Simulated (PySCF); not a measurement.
Input

```
{"job": {"kind": "uv", "xc": "CAM-B3LYP", "basis": "def2-SVPD", "ip": true, "nstates": 15}, "charge": 0, "multiplicity": 1}
Al    -0.751454     0.276895     0.996647
O     -1.958310     0.513508     2.160924
O      0.646864     1.229856     0.963918
S     -0.869355    -1.241716    -0.549495
Si     0.940525    -0.771004    -1.627186
H     -2.789290     0.041730     2.227516
H      0.867940     1.958158     1.544948
H      0.965742    -1.727519    -2.772047
H      0.919126     0.622990    -2.154212
H      2.152882    -0.979650    -0.786604
```

Command:

```sh
OMP_NUM_THREADS=1 python probes_run.py task.json out
```

Geometry: PBE0-D3(BJ)/def2-SVP.

These are results of CAM-B3LYP/def2-SVPD, SCF density, gas phase (PySCF 2.14.0), not measurements.

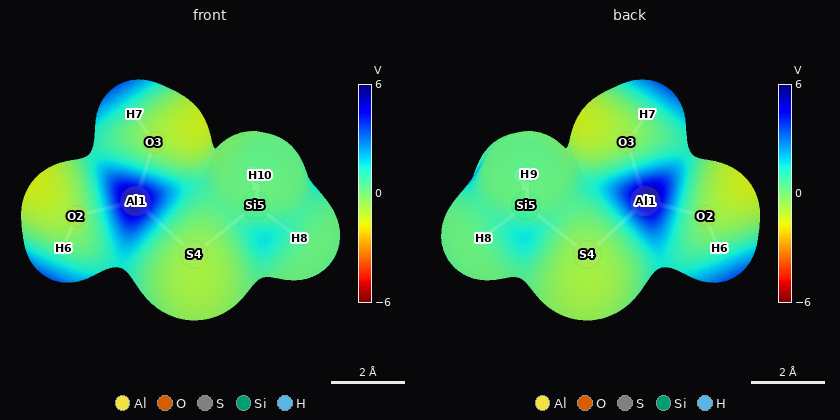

AlH5O2SSi ((OH)2Al-S-SiH3). The molecular electrostatic potential painted on the density surface at 0.004 e/bohr³, seen from the front and from behind; red is negative and blue positive.

Question: Which sites attract a positive test charge, and which a negative one?

Answer: A positive charge is drawn to the negative regions and a negative charge to the positive ones. The most negative region (about −1.4 V) lies over O2, the most positive (about +5.3 V) over Al1. O2 is a likely acceptor of a hydrogen bond.

Question: How polar is the molecule by this calculation?

Answer: Its dipole moment is 1.13 D.

Timing: the TDDFT CAM-B3LYP/def2-SVPD run behind this (10 atoms in its input) took 70 s (wall time) on one thread of Intel Xeon Platinum 8488C, with a peak memory of 0.82 GiB. The host was shared with other jobs, which can slow a run.
